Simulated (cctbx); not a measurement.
# Structure factors of Cu₅Si: free atoms against the crystal

Cu₅Si (space group R32, No. 155), with a = 4.499 Å and c = 12.424 Å. Static structure factors of the conventional cell, from a density by PBE in GPAW (a 450 eV cutoff and 6 × 6 × 6 k-points), are set against those of free spherical atoms at the same places. The cell and the atoms were relaxed with PBE first.

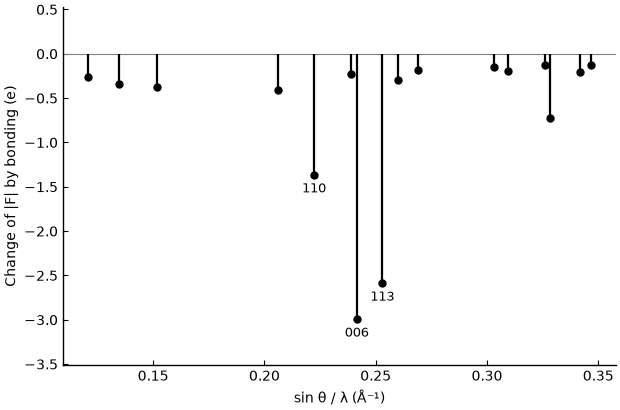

Among the reflections shown the largest change is on 006: |F| goes from 354.38 to 351.39 e, a change of −0.8 %.

| reflection | d (Å) | free atoms (e) | crystal (e) | change (e) |
| --- | --- | --- | --- | --- |
| 003 | 4.141 | 44.37 | 44.10 | −0.261 |
| 101 | 3.717 | 41.43 | 41.09 | −0.339 |
| 1 0 −2 | 3.300 | 44.41 | 44.03 | −0.378 |
| 104 | 2.429 | 49.21 | 48.81 | −0.405 |
| 110 | 2.249 | 186.21 | 184.85 | −1.362 |
| 1 0 −5 | 2.095 | 29.41 | 29.19 | −0.225 |
| 006 | 2.071 | 354.38 | 351.39 | −2.989 |
| 113 | 1.976 | 301.60 | 299.02 | −2.583 |

The structure is taken as given: this run doesn't tell whether it is the form that the compound takes at room conditions.

Unless a measurement is named, the values are calculated.

Measured cost of this study's runs, whether or not they are used above (Cu5Si), on shared hosts:

| program | run | level | atoms | k-mesh | cutoff | hardware | wall time |
| --- | --- | --- | --- | --- | --- | --- | --- |
| GPAW | SCF and density | PBE | 6 | 6×6×6 | 450 eV | 4 MPI ranks of Arm Neoverse V1 | 21 s |
| cctbx | structure factors | – | – | – | – | 1 thread of Arm Neoverse V1 | 0.35 s |

Each time is that of one step. Some steps read the files of earlier runs, which need not all be listed here.
